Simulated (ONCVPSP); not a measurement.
# Run report: Au, pseudopotential generation

Gold (Au, Z = 79), core [Xe], reference valence 4f14 5d10 6p1, valence charge 25. Level asked for: ONCV potential, PW91, fully relativistic, made with ONCVPSP 4.0.1.

### Input file
```
# ATOM AND REFERENCE CONFIGURATION
# atsym  z   nc   nv     iexc    psfile
  Au 79.00   11    3  -109134      upf
#
#   n    l    f
    1    0    2.00
    2    0    2.00
    2    1    6.00
    3    0    2.00
    3    1    6.00
    3    2   10.00
    4    0    2.00
    4    1    6.00
    4    2   10.00
    5    0    2.00
    5    1    6.00
    4    3   14.00
    5    2   10.00
    6    1    1.00
#
# PSEUDOPOTENTIAL AND OPTIMIZATION
# lmax
    3
#
#   l,   rc,      ep,       ncon, nbas, qcut
    0    2.10    0.41    5    9    3.10
    1    2.35    0.00    3    7    3.40
    2    1.50    0.00    3    7    5.60
    3    0.75    0.00    4    8   25.00
#
# LOCAL POTENTIAL
# lloc, lpopt,  rc(5),   dvloc0
    4    5    0.65    0.00
#
# VANDERBILT-KLEINMAN-BYLANDER PROJECTORs
# l, nproj, debl
    0    2    0.50
    1    2    2.30
    2    2    3.80
    3    2    3.10
#
# MODEL CORE CHARGE
# icmod, fcfact, rcfact
    3    2.75    1.75
#
# LOG DERIVATIVE ANALYSIS
# epsh1, epsh2, depsh
   -5.00    5.00    0.04
#
# OUTPUT GRID
# rlmax, drl
    6.00    0.01
#
# TEST CONFIGURATIONS
# ncnf
    4
# nvcnf
#   n    l    f
    4
    4    3   14.00
    5    2   10.00
    6    1    0.00
    6    0    1.00
#
    3
    4    3   14.00
    5    2   10.00
    6    1    0.00
#
    3
    4    3   14.00
    5    2    9.00
    6    1    0.00
#
    3
    4    3   14.00
    5    2    8.00
    6    1    0.00
#
```

Command:
```bash
oncvpspr.x < Au.dat > Au.out
```

### The program's output (extracts)
```
ONCVPSP  (Optimized Norm-Conservinng Vanderbilt PSeudopotential)
relativistic version 4.0.1

#   n    l    f        energy (Ha)
    1    0    2.00    -2.9643882D+03
    2    0    2.00    -5.2266927D+02
    2    1    6.00    -4.3367020D+02    -5.0115665D+02
    3    0    2.00    -1.2340796D+02
    3    1    6.00    -9.8857193D+01    -1.1374933D+02
    3    2   10.00    -7.9645749D+01    -8.2845682D+01
    4    0    2.00    -2.6844067D+01
    4    1    6.00    -1.9154798D+01    -2.2726917D+01
    4    2   10.00    -1.1760758D+01    -1.2425794D+01
    5    0    2.00    -4.0555298D+00
    5    1    6.00    -2.1159985D+00    -2.7221553D+00
    4    3   14.00    -2.9923658D+00    -3.1324614D+00
    5    2   10.00    -3.0974993D-01    -3.6683958D-01
    6    1    1.00    -6.1147940D-02    -8.5069146D-02

Reference configufation results
  iterations    33
  all-electron total energy (Ha)   -1.90497150D+04

Begin loop to  construct optimized pseudo wave functions
and semi-local pseudopoentials for all angular momenta

WARNING wellstate: moderately localized bound state found for n= 6 l=  0
WARNING scattering state with energy  0.05000000
WARNING will be used for the first projector

   Wellstate for l =  0  n =  7 kap= -1
     eigenvalue =   0.0500
     asymptotic potential =   0.5500
     half-point radius = 12.7883

   Wellstate for l =  0  n =  8 kap= -1
     eigenvalue =   0.5500
     asymptotic potential =   1.0500
     half-point radius =  8.2225

Calculating optimized projector #   1

 for l=   0

    Fraction of norm inside rc  0.055981
    Optimizing pswf for qcut=   3.09 a_B^-1,  ecut=   4.79 Ha
    Residual kinetic energy error=  3.27D-04 Ha
 ERROR pspot:  first pseudo wave function has node,          program will stop
 ERROR pspot: try changing psp parameters for this l
```

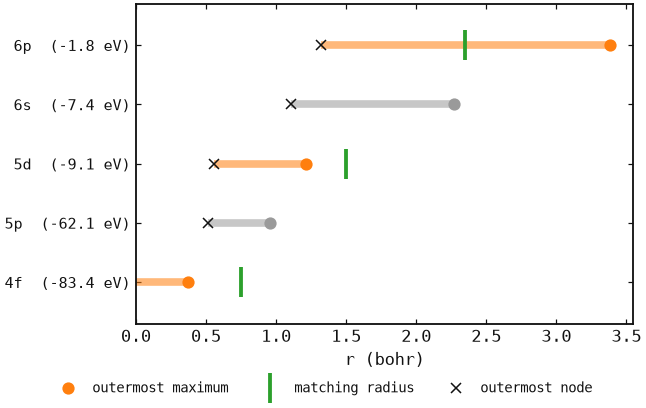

**Figure 1.** Outer shells of the all-electron reference atom: each bar runs from the outermost node (or the nucleus) to the outermost maximum of u(r); the tick is the radius chosen for the pseudo-wave. Shells without a tick have no pseudo-wave of their own. Levels, nodes and maxima are from ld1.x, scalar-relativistic.

- Radii against the shells: 4f: 0.75 bohr, outside the maximum; 5d: 1.50 bohr, outside the maximum; 6p: 2.35 bohr, between node and maximum.

### Outcome

- outcome: ended with an error
- hardware: 1 CPU thread, shared host
- wall time: 0.52 s

### What went wrong

The generator stopped with the message “ERROR pspot: first pseudo wave function has node, program will stop”. In words: the optimised pseudo-wave of the first projector has a node, so the radial equation cannot be inverted for a potential. It was at work on the s channel when it stopped.
